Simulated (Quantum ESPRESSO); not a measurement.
# Band structure of 1T-ZrS₂, 1 layer

1T-ZrS₂, 1 layer; a = 3.684 Å in the plane. These bands were computed with PBE in Quantum ESPRESSO. Dots are the computed points. Zero is the top of the valence band.

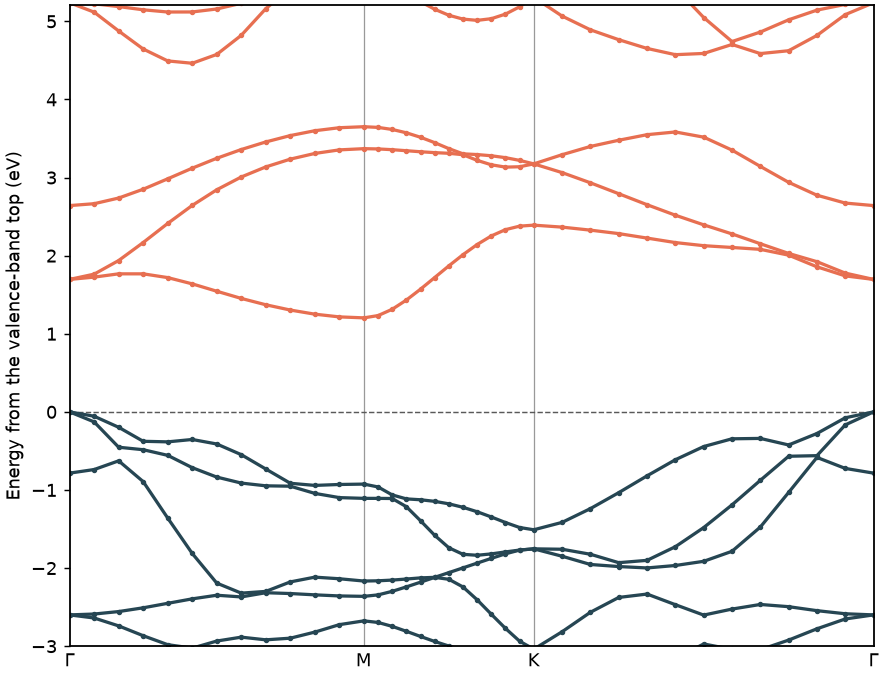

On the lines shown, the highest filled state is at Γ, the lowest empty one at M. The gap between them is 1.20 eV and indirect; the smallest vertical gap is 1.70 eV, at Γ. PBE as a rule gives too small a gap, so the measured one is probably larger.

Measured cost of this study's runs, whether or not they are used above (Quantum ESPRESSO's pw.x, PBE, ZrS2, 3 atoms, cutoff 40 Ry), all on 4 MPI ranks of Intel Xeon Platinum 8488C (Sapphire Rapids), shared host:

| run | k-mesh | wall time |
| --- | --- | --- |
| SCF | 12×12×1 | 14 s |
| bands at fixed density | – | 14 s |

Each time is that of one step. Some steps read the files of earlier runs, which need not all be listed here.

[This study's Quantum ESPRESSO runs used version 7.5.]
